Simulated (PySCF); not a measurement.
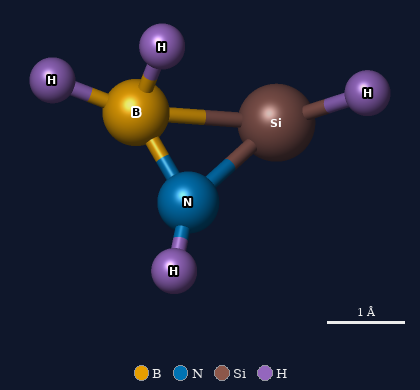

Figure 1. The input geometry (ball-and-stick view, seen at a tilt).

## Geometry relaxation, with input and output: BSiNH₄

- system: BSiNH₄
- method: RKS PBE-D4/def2-SVP, density fitting (PySCF 2.14.0)

### The input
```python
import json, numpy as np
from pyscf import gto, scf, dft, mp, cc
EV, BOHR = 27.211386245988, 0.529177210903
mol = gto.M(atom="""
B -0.990676 -0.515360 -0.254646
N 0.001537 0.232946 -0.848045
Si 0.496563 0.063654 0.828287
H -2.008790 -1.021281 -0.597609
H 0.205986 0.605261 -1.762917
H -0.664125 -1.594553 -0.028360
H 1.751407 -0.702815 1.039247
""", basis="def2-svp", charge=0, spin=0, max_memory=4335, verbose=0)
def mean_field(mol, dm=None):
    mf = dft.RKS(mol, xc="pbe").density_fit()
    mf.conv_tol = 1e-9; mf.grids.level = 4
    mf.kernel(dm0=dm)
    if not mf.converged: mf = mf.newton().run(mf.mo_coeff, mf.mo_occ)
    assert mf.converged
    return mf
def d4(mol):
    from pyscf.dispersion.dftd4 import DFTD4Dispersion
    real = gto.M(atom=[(mol.atom_pure_symbol(i), mol.atom_coord(i)) for i in range(7)], unit='B', charge=mol.charge, spin=None, basis='def2-svp', verbose=0)
    r = DFTD4Dispersion(real, xc="pbe", atm=True).get_dispersion(grad=True); return r["energy"], r["gradient"]
def energy_and_gradient(mol, dm=None):
    mf = mean_field(mol, dm); e, g = d4(mol)
    return mf, (mf.e_tot + e) * EV, (mf.nuc_grad_method().kernel()[:7] + g) * EV / BOHR
out = {}
# rational-function steps on a BFGS-updated Hessian; the first Hessian (eV/A^2) comes from GFN2-xTB
H = np.load("h0.npy"); x = mol.atom_coords(unit="A").ravel(); dm = old = None; trust = 0.2; steps = []
for it in range(90):
    mol.set_geom_(x.reshape(-1, 3), unit="A"); mf, e, g = energy_and_gradient(mol, dm); g = g.ravel(); dm = mf.make_rdm1()
    print(f"relax step {it + 1}: E = {e:.6f} eV, largest force component {abs(g).max():.4f} eV/A", flush=True); steps.append([e, x.reshape(-1, 3).tolist(), (-g).reshape(-1, 3).tolist()])
    if abs(g).max() < 0.03: out['converged'] = True; break
    if old is not None:
        s, z = x - old[0], g - old[1]
        if s @ z > 1e-8: H = H + np.outer(z, z) / (s @ z) - np.outer(H @ s, H @ s) / (s @ H @ s)
        trust = max(0.03, trust / 2) if e > old[2] + 1e-4 else min(0.35, trust * 1.3)
    w, V = np.linalg.eigh(H); w = np.maximum(abs(w), 0.08); f = V.T @ g; M = np.diag(np.append(w, 0.0)); M[-1, :-1] = M[:-1, -1] = f
    dx = V @ (-f / (w - np.linalg.eigvalsh(M)[0])); big = np.linalg.norm(dx.reshape(-1, 3), axis=1).max(); dx *= min(1, trust / big)
    old = (x, g, e); x = x + dx
out.update(energy=e, forces=steps[-1][2], positions=steps[-1][1], steps=steps)
out['s2'] = mf.spin_square()[0]; out['nelec'] = mol.nelec
print(f"Total energy {out['energy']:.6f} eV, <S^2> {out['s2']:.4f}")
json.dump(out, open("out.json", "w"), default=float)
```

Machine: 2 threads of Arm Neoverse V1, 23 GiB of memory available, shared host.

Launch command:
```bash
OMP_NUM_THREADS=2 python run.py
```

### Output
```
relax step 1: E = -10094.489293 eV, largest force component 2.9017 eV/A
relax step 2: E = -10095.581779 eV, largest force component 1.9247 eV/A
relax step 3: E = -10096.324716 eV, largest force component 1.7512 eV/A
relax step 4: E = -10096.685853 eV, largest force component 1.7680 eV/A
relax step 5: E = -10096.718421 eV, largest force component 1.5104 eV/A
relax step 6: E = -10096.649656 eV, largest force component 3.9958 eV/A
relax step 7: E = -10097.057387 eV, largest force component 0.8779 eV/A
relax step 8: E = -10097.110796 eV, largest force component 0.7935 eV/A
relax step 9: E = -10096.983292 eV, largest force component 2.5747 eV/A
relax step 10: E = -10097.165863 eV, largest force component 1.1265 eV/A
relax step 11: E = -10097.188319 eV, largest force component 0.3503 eV/A
relax step 12: E = -10097.210234 eV, largest force component 0.3215 eV/A
relax step 13: E = -10097.215012 eV, largest force component 0.2668 eV/A
relax step 14: E = -10097.224520 eV, largest force component 0.3062 eV/A
relax step 15: E = -10097.228571 eV, largest force component 0.3023 eV/A
relax step 16: E = -10097.230987 eV, largest force component 0.2451 eV/A
relax step 17: E = -10097.233775 eV, largest force component 0.1456 eV/A
relax step 18: E = -10097.235451 eV, largest force component 0.0931 eV/A
relax step 19: E = -10097.236255 eV, largest force component 0.0394 eV/A
relax step 20: E = -10097.236295 eV, largest force component 0.0413 eV/A
relax step 21: E = -10097.236435 eV, largest force component 0.0089 eV/A
```

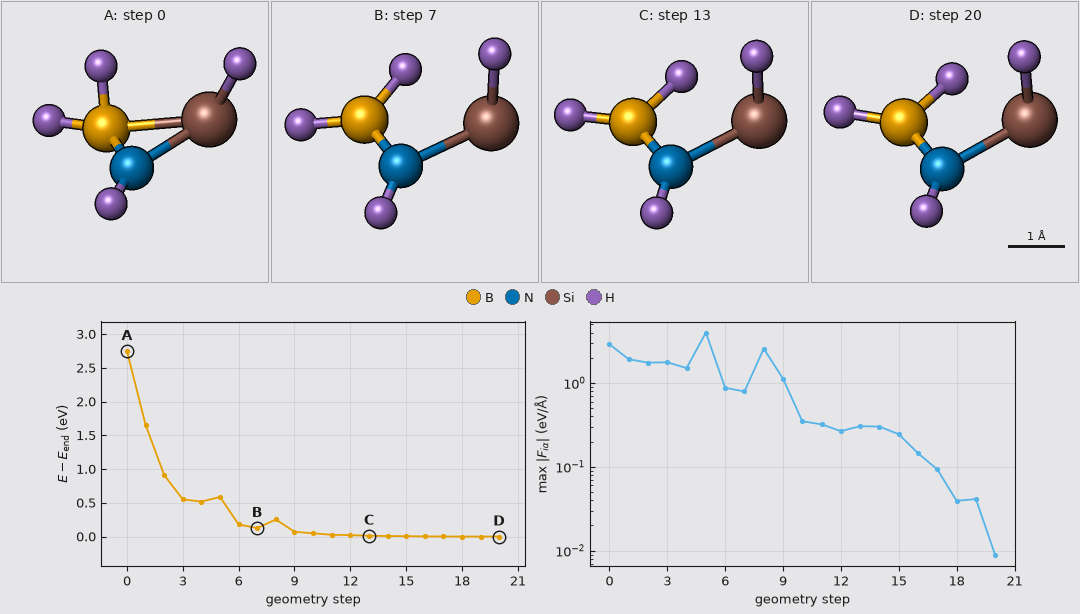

Figure 2. Frames of the relaxation (ball-and-stick view, seen at a tilt) above the curves, on which the letters mark them (the first geometry is step 0 here and step 1 in the log).

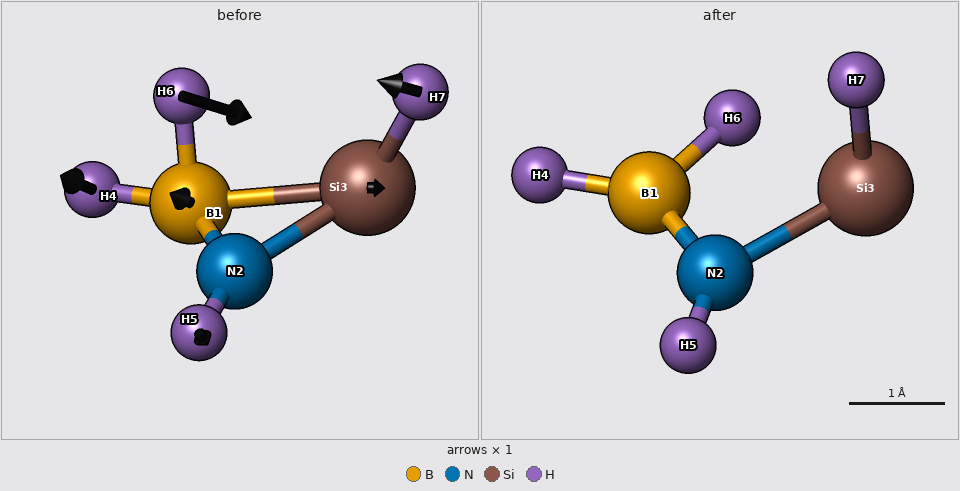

Figure 3. Before (left) and after (right) the relaxation, at one scale (ball-and-stick view, seen at a tilt). The black arrows give the displacements, at true length. Over 20 geometry steps the energy falls by 2.747 eV. The largest force component goes from 2.9 to 0.0089 eV/Å. H6 moves most after the best rigid fit: 0.99 Å. By element the largest moves are H 0.99 Å, B 0.32 Å, Si 0.19 Å, N 0.07 Å. Among the contacts that change: B1–Si3 1.929 → 2.302 Å, B1–H6 1.150 → 1.320 Å, N2–Si3 1.756 → 1.884 Å, Si3–H7 1.485 → 1.559 Å. Among the angles that change: H4–B1–H6 84.3° → 114.8°, N2–Si3–H7 115.1° → 96.5°, B1–N2–Si3 74.9° → 88.9°. (Atoms are counted from 1 in the order of the input.)

```
Total energy -10097.236435 eV, <S^2> 0.0000
```

### Trajectory as extended XYZ (Å, eV, eV/Å), 14 of the 21 frames kept, from step=1 to step=21
```
7
Properties=species:S:1:pos:R:3:forces:R:3 step=1 energy=-10094.48929
B    -0.9907   -0.5154   -0.2546   -2.0526  -0.0483  -1.6089
N     0.0015    0.2329   -0.8480    1.0641   1.8774  -1.9854
Si    0.4966    0.0637    0.8283    0.1045   0.2560   2.0358
H    -2.0088   -1.0213   -0.5976   -1.1876   0.5712  -0.8190
H     0.2060    0.6053   -1.7629   -0.3032   0.4669  -0.2641
H    -0.6641   -1.5946   -0.0284    1.5073  -2.3483   2.9017
H     1.7514   -0.7028    1.0392    0.8676  -0.7752  -0.2599
7
Properties=species:S:1:pos:R:3:forces:R:3 step=3 energy=-10096.32472
B    -0.9620   -0.6788   -0.5870    0.7421  -0.2959   1.0937
N    -0.0563    0.3664   -0.7831   -0.5821  -1.6480   0.1562
Si    0.4768    0.1078    1.0432    0.5819  -0.5489  -0.3874
H    -2.0893   -1.0090   -0.8577    0.0425  -0.1077  -0.8325
H     0.2100    0.6786   -1.7207   -0.1486   0.7054   0.2651
H    -0.5891   -1.6003    0.4164   -0.0091   1.7512  -0.1185
H     1.8018   -0.7969    0.8648   -0.6268   0.1438  -0.1769
7
Properties=species:S:1:pos:R:3:forces:R:3 step=4 energy=-10096.68585
B    -0.9961   -0.6275   -0.5600   -0.8265  -1.7680   0.5127
N    -0.0655    0.2948   -0.7977    1.4674   1.1359  -0.5541
Si    0.5809   -0.0443    1.0764    0.2938  -0.4669  -1.0394
H    -2.1204   -0.9442   -0.9441    0.4778  -0.0323  -0.0748
H     0.0904    0.9250   -1.6299   -0.3499  -0.4810   1.4060
H    -0.5486   -1.5076    0.4532   -0.2416   1.2723  -0.0984
H     1.8512   -1.0287    0.7778   -0.8209   0.3400  -0.1521
7
Properties=species:S:1:pos:R:3:forces:R:3 step=6 energy=-10096.64966
B    -1.0306   -0.6265   -0.4596    0.8659  -0.5805  -0.5607
N     0.0027    0.2370   -0.7648   -1.1979  -3.7396   3.9958
Si    0.6921   -0.0566    0.9143   -0.6122   1.4282   1.3272
H    -2.0313   -0.8766   -1.1245    0.1868  -0.1663   0.5308
H     0.0622    0.8096   -1.4968    0.3914   3.3928  -3.8948
H    -0.6493   -1.3824    0.6416   -0.5375   0.9907  -0.6986
H     1.7466   -1.0368    0.6656    0.9038  -1.3252  -0.6991
7
Properties=species:S:1:pos:R:3:forces:R:3 step=7 energy=-10097.05739
B    -0.9916   -0.6521   -0.4864    0.8363  -0.8779   0.6761
N     0.0297    0.2028   -0.7547   -0.3410  -0.1177   0.0755
Si    0.7061   -0.0157    0.9400    0.4736  -0.3098   0.4009
H    -2.0283   -0.8595   -1.0196   -0.5623  -0.2700  -0.1356
H    -0.0087    0.9252   -1.4427    0.1231   0.8699  -0.6252
H    -0.6230   -1.3883    0.6062   -0.4122   0.7342  -0.4943
H     1.7083   -1.1446    0.5332   -0.1177  -0.0287   0.1027
7
Properties=species:S:1:pos:R:3:forces:R:3 step=9 energy=-10096.98329
B    -0.9574   -0.6935   -0.5385    0.2539  -0.3803   0.3079
N    -0.0458    0.2702   -0.7888    0.5143   2.5747  -1.0961
Si    0.7206   -0.0888    0.9385   -0.8164   0.8545   0.1119
H    -2.0171   -1.0546   -0.9625   -0.2268  -0.1389  -0.0977
H    -0.0846    1.1792   -1.4011    0.0743  -2.3163   1.4045
H    -0.5033   -1.3636    0.5271   -0.3685   0.0681  -0.0454
H     1.6800   -1.1808    0.6017    0.5694  -0.6617  -0.5850
7
Properties=species:S:1:pos:R:3:forces:R:3 step=10 energy=-10097.16586
B    -0.9817   -0.6593   -0.5232    1.1265   0.1703   0.6171
N    -0.0424    0.3083   -0.7400   -0.3058  -0.6869   0.4507
Si    0.7276   -0.0857    0.9408    0.0262  -0.1408  -0.1021
H    -2.0303   -1.0177   -0.9404   -0.4646  -0.1954  -0.3114
H    -0.0134    1.0786   -1.3821    0.0025   0.5651  -0.4468
H    -0.5495   -1.3340    0.5616   -0.3673   0.2173  -0.1303
H     1.6823   -1.2220    0.4598   -0.0172   0.0703  -0.0769
7
Properties=species:S:1:pos:R:3:forces:R:3 step=12 energy=-10097.21023
B    -0.9730   -0.6805   -0.4492    0.1065   0.1897  -0.1508
N    -0.0914    0.3290   -0.7031    0.0337  -0.1193   0.3215
Si    0.8172   -0.1176    0.8994    0.0147  -0.0851  -0.2232
H    -2.0250   -1.0358   -0.9179   -0.0708  -0.1023  -0.0500
H    -0.1384    1.1217   -1.3427    0.0346  -0.0808   0.0229
H    -0.5789   -1.3449    0.5970    0.0711   0.0622   0.0970
H     1.7847   -1.2029    0.2958   -0.1897   0.1359  -0.0170
7
Properties=species:S:1:pos:R:3:forces:R:3 step=13 energy=-10097.21501
B    -0.9737   -0.6462   -0.4878   -0.1047  -0.2668   0.1555
N    -0.0554    0.3269   -0.7026    0.0882   0.1614   0.0776
Si    0.7956   -0.1370    0.9173   -0.0487  -0.1130  -0.0686
H    -2.0269   -1.0256   -0.9640    0.1725   0.0545   0.0333
H    -0.0495    1.1269   -1.3281    0.0487   0.0534  -0.1323
H    -0.5941   -1.2973    0.6005   -0.1206   0.0232  -0.0047
H     1.7000   -1.2762    0.3475   -0.0354   0.0875  -0.0604
7
Properties=species:S:1:pos:R:3:forces:R:3 step=15 energy=-10097.22857
B    -0.9745   -0.6812   -0.4399    0.0847   0.1372  -0.0677
N    -0.1174    0.3526   -0.6679   -0.1220  -0.2042   0.3023
Si    0.8282   -0.1382    0.8888    0.0122  -0.0116  -0.0689
H    -1.9935   -1.1121   -0.9293    0.0226  -0.0138   0.0041
H    -0.1448    1.1420   -1.3039    0.0230   0.0711  -0.1581
H    -0.5716   -1.3110    0.6436    0.0299   0.0073  -0.0195
H     1.7698   -1.1757    0.1992   -0.0505   0.0140   0.0079
7
Properties=species:S:1:pos:R:3:forces:R:3 step=16 energy=-10097.23099
B    -0.9688   -0.6843   -0.4377   -0.1003   0.0800  -0.1996
N    -0.1309    0.3667   -0.6506   -0.0770  -0.1661   0.2451
Si    0.8238   -0.1403    0.8944   -0.0347   0.0680   0.0132
H    -1.9737   -1.1398   -0.9486    0.1279   0.0475   0.0648
H    -0.1479    1.1486   -1.2975    0.0118   0.0388  -0.1174
H    -0.5692   -1.3139    0.6408    0.0488  -0.0176   0.0378
H     1.7634   -1.1598    0.1935    0.0237  -0.0507  -0.0441
7
Properties=species:S:1:pos:R:3:forces:R:3 step=18 energy=-10097.23545
B    -0.9669   -0.6899   -0.4381   -0.0356   0.0648   0.0053
N    -0.1678    0.3958   -0.6071   -0.0238  -0.0931   0.0814
Si    0.8269   -0.1538    0.9002   -0.0603   0.0400  -0.0167
H    -1.9336   -1.1870   -0.9729    0.0552   0.0216   0.0195
H    -0.1630    1.1577   -1.2802    0.0078   0.0038  -0.0385
H    -0.5605   -1.3135    0.6553    0.0205  -0.0093  -0.0365
H     1.7628   -1.1354    0.1383    0.0362  -0.0277  -0.0147
7
Properties=species:S:1:pos:R:3:forces:R:3 step=19 energy=-10097.23625
B    -0.9692   -0.6884   -0.4392   -0.0084  -0.0125   0.0171
N    -0.1692    0.3952   -0.6016    0.0207   0.0394  -0.0198
Si    0.8164   -0.1507    0.9068   -0.0156   0.0168   0.0273
H    -1.9277   -1.1809   -0.9832   -0.0262  -0.0182  -0.0205
H    -0.1552    1.1481   -1.2859   -0.0037  -0.0010   0.0043
H    -0.5611   -1.3240    0.6424   -0.0002   0.0024   0.0086
H     1.7645   -1.1263    0.1511    0.0333  -0.0268  -0.0173
7
Properties=species:S:1:pos:R:3:forces:R:3 step=21 energy=-10097.23644
B    -0.9712   -0.6882   -0.4374   -0.0031  -0.0050   0.0032
N    -0.1722    0.3971   -0.5997    0.0041  -0.0003   0.0079
Si    0.8205   -0.1523    0.9045   -0.0089   0.0034  -0.0044
H    -1.9280   -1.1842   -0.9849    0.0012  -0.0006   0.0021
H    -0.1605    1.1498   -1.2842    0.0022   0.0034  -0.0032
H    -0.5613   -1.3227    0.6454    0.0021   0.0026  -0.0046
H     1.7717   -1.1247    0.1419    0.0024  -0.0035  -0.0012
```

### Summary

```csv
quantity,value
outcome,converged
total energy,−10097.2364 eV
largest force (length of the vector) at the end,0.010 eV/Å
wall time,96 s (CPU time 2.9 min)
peak memory,0.68 GiB
```
